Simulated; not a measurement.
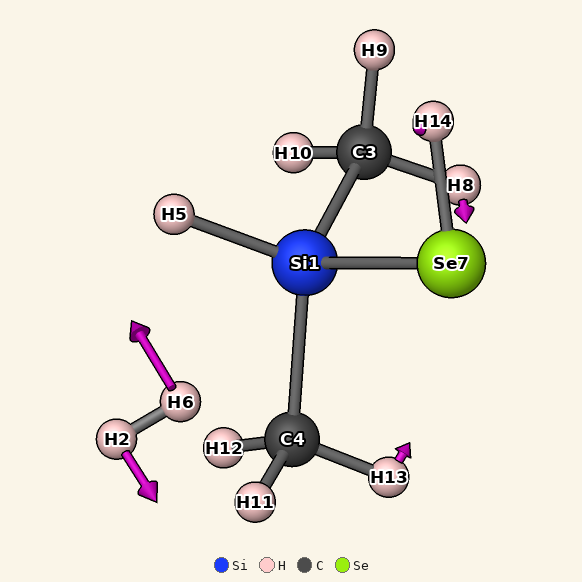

The arrows show one normal mode. Harmonic vibrations computed with RKS PBE0-D4/def2-TZVP at a stationary point of the same level.

Question: At what wavenumber does it lie?

Answer: 230 cm⁻¹; it is mode 10 of 36 counted from the lowest.

The PBE0-D4/def2-TZVP vibrational analysis behind this (14 atoms in its input) took 74 s (wall time) on 8 threads of Intel Xeon 6975P-C. The host was shared, and the program was a development build.
